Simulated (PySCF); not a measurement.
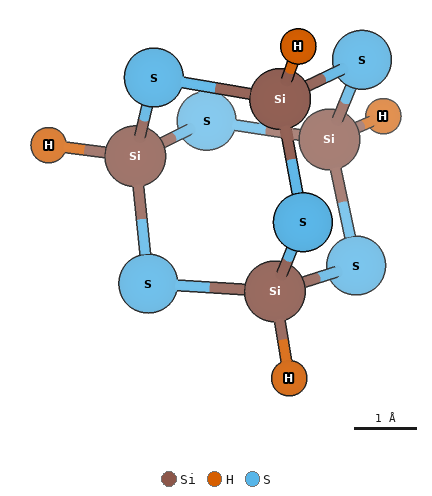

*The structure as given in the input (ball-and-stick view, seen at a tilt).*

# Excited-state calculation, with input and output: Si₄H₄S₆

Si₄H₄S₆ ((HSi)4S6 adamantane), computed with TDDFT PBE0/def2-SVPD, vertical, gas phase, core orbitals frozen in the response (PySCF 2.14.0).

The geometry comes from this level: PBE0-D3(BJ)/def2-SVP. It belongs to a series of runs on one base structure; here: H, S.

Log
```
coarse grid: 18720 points
cycle   1  E = -3547.1044538724  dE =  1.479e+00  |g| = 5.194e-01  |ddm| = 7.354e+00
cycle   2  E = -3547.0245786340  dE =  7.988e-02  |g| = 7.349e-01  |ddm| = 2.985e+00
cycle   3  E = -3547.1838750750  dE = -1.593e-01  |g| = 1.110e-01  |ddm| = 1.786e+00
cycle   4  E = -3547.1877190196  dE = -3.844e-03  |g| = 1.831e-02  |ddm| = 3.248e-01
cycle   5  E = -3547.1878223878  dE = -1.034e-04  |g| = 2.055e-03  |ddm| = 7.759e-02
cycle   6  E = -3547.1878237940  dE = -1.406e-06  |g| = 2.798e-04  |ddm| = 9.881e-03
final grid: 139672 points
cycle   7  E = -3547.5392556893  dE = -2.602e-05  |g| = 7.960e-03  |ddm| = 9.183e-02
cycle   8  E = -3547.5392509156  dE =  4.774e-06  |g| = 8.800e-03  |ddm| = 3.616e-02
cycle   9  E = -3547.5392722948  dE = -2.138e-05  |g| = 2.014e-03  |ddm| = 2.114e-02
cycle  10  E = -3547.5392735914  dE = -1.297e-06  |g| = 7.301e-05  |ddm| = 5.148e-03
cycle  11  E = -3547.5392735933  dE = -1.884e-09  |g| = 2.394e-05  |ddm| = 3.329e-04
cycle  12  E = -3547.5392735934  dE = -1.410e-10  |g| = 1.388e-05  |ddm| = 9.236e-05
```

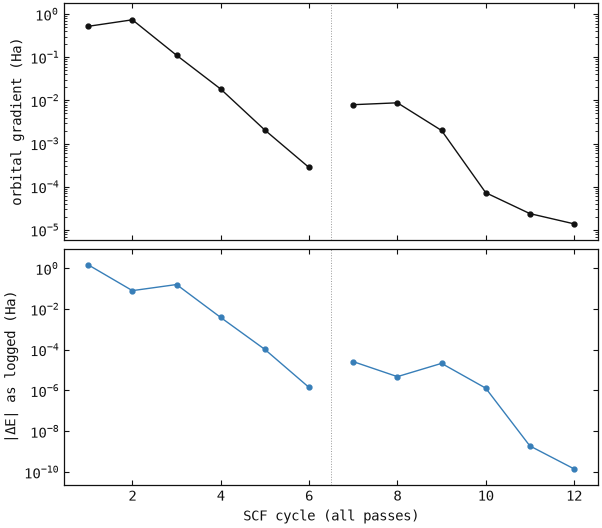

*Convergence of the self-consistent field: orbital gradient and size of the energy change against the SCF cycle. The dotted line marks the change from a coarse to the final integration grid.*

The first 6 cycles use a coarse grid, the final grid takes over at cycle 7, and the field converges after 12 cycles in all.

```
converged SCF energy = -3547.5392735934

Static polarisability (au): isotropic 203.216, principal 203.140 203.233 203.275

Singlet excitations
state   eV       nm        f      main configurations
  1   4.5667    271.5   0.00000   H->L 0.98
  2   4.5675    271.4   0.00000   H-1->L 0.98
  3   4.5694    271.3   0.00000   H-2->L 0.98
  4   5.2378    236.7   0.00000   H-1->L+3 0.18, H->L+5 0.17, H->L+4 0.16
  5   5.3130    233.4   0.01487   H-3->L 0.96
  6   5.3150    233.3   0.01472   H-4->L 0.95
  7   5.3162    233.2   0.01470   H-5->L 0.95
  8   5.3484    231.8   0.00000   H-1->L+4 0.22, H->L+3 0.16, H-2->L+1 0.13
  9   5.3487    231.8   0.00001   H-1->L+3 0.25, H-2->L+5 0.15, H-2->L+4 0.14
 10   5.3501    231.7   0.00000   H->L+5 0.36, H-2->L+4 0.18, H-1->L+2 0.10

Triplet excitations (Tamm-Dancoff, eV): 4.4247 4.4251 4.4272 4.9944
```

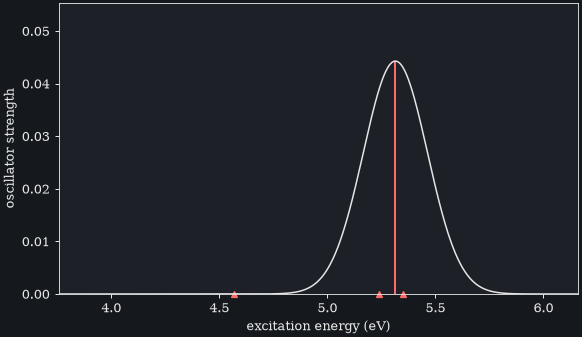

*Computed excitations as sticks (degenerate states added up, dark ones marked on the axis), with a Gaussian envelope of 0.35 eV full width at half maximum, scaled to the tallest.*

Of the 10 states the lowest lies at 4.57 eV (f = 0.000); the strongest line is at 5.31 eV, or 233 nm (f = 0.044, summed over 3 states that lie within 0.004 eV).

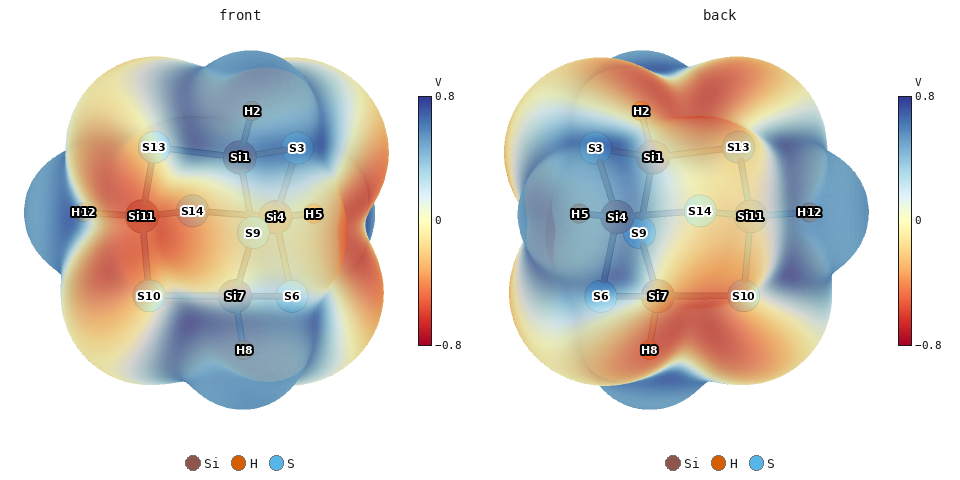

*The molecular electrostatic potential painted on the density surface at 0.001 e/bohr³, seen face on and from behind; the colour scale runs from red (negative) to blue (positive).*

Its dipole moment is zero.

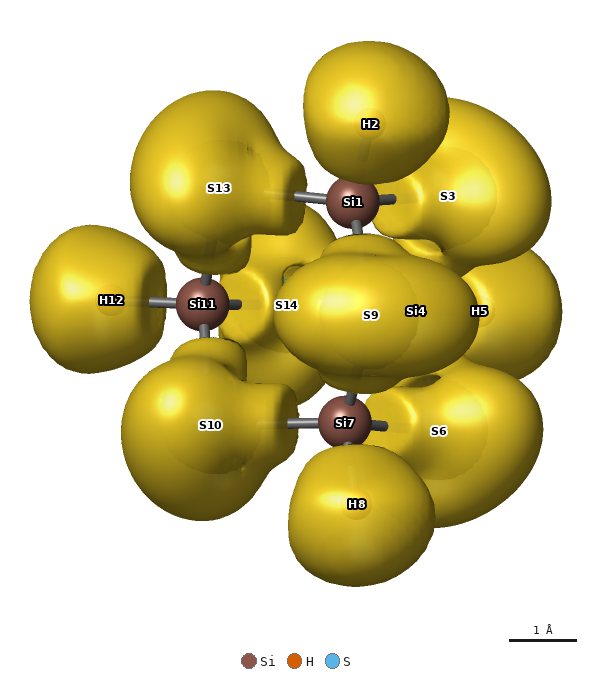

*Isosurface of the electron localisation function at 0.75 (yellow), seen face on. Core shells and regions of very low density are left out.*

Along the contacts the grid gives the following. Si–S (2.14 Å): the ELF peaks at about 0.90 between the atoms (a shared electron pair). Si–H (1.48 Å): the ELF climbs to about 1 towards the hydrogen, as it does in any bond to H.

This output came from the following input.

Input
```
{"job": {"kind": "uv", "xc": "PBE0", "basis": "def2-SVPD", "ip": false, "nstates": 10}, "charge": 0, "multiplicity": 1}
Si     1.981705    -0.402487     0.303579
H      3.418667    -0.691517     0.521351
S      0.927351    -1.510455     1.808656
Si    -1.117352    -1.016920     1.384672
H     -1.925770    -1.752605     2.384810
S     -1.548144     1.061986     1.697234
Si    -0.331618     2.005297     0.202059
H     -0.568273     3.460815     0.345357
S      1.768471     1.719975     0.532132
S     -0.934982     1.507863    -1.795847
Si    -0.538751    -0.598750    -1.878478
H     -0.927058    -1.030997    -3.241389
S      1.545806    -1.068580    -1.688885
S     -1.769462    -1.727458    -0.532011
```

The first line tells a small driver script what to run in PySCF; the rest is the geometry in Å.

Run as:
```bash
OMP_NUM_THREADS=2 python <driver script> task.json out
```

Summary

- outcome: converged
- total energy: −3547.539274 hartree
- HOMO: −7.67 eV
- LUMO: −1.92 eV
- dipole moment: 0.01 D
- mean polarisability: 203.22 a.u.
- lowest singlet excitation: 4.57 eV
- hardware: 2 CPU threads, shared host
- wall time: 65 s (CPU time 2.4 min)
- peak memory: 1.8 GiB

Hardware: 2 threads of Intel Xeon Platinum 8581C. The machine was shared with other jobs.
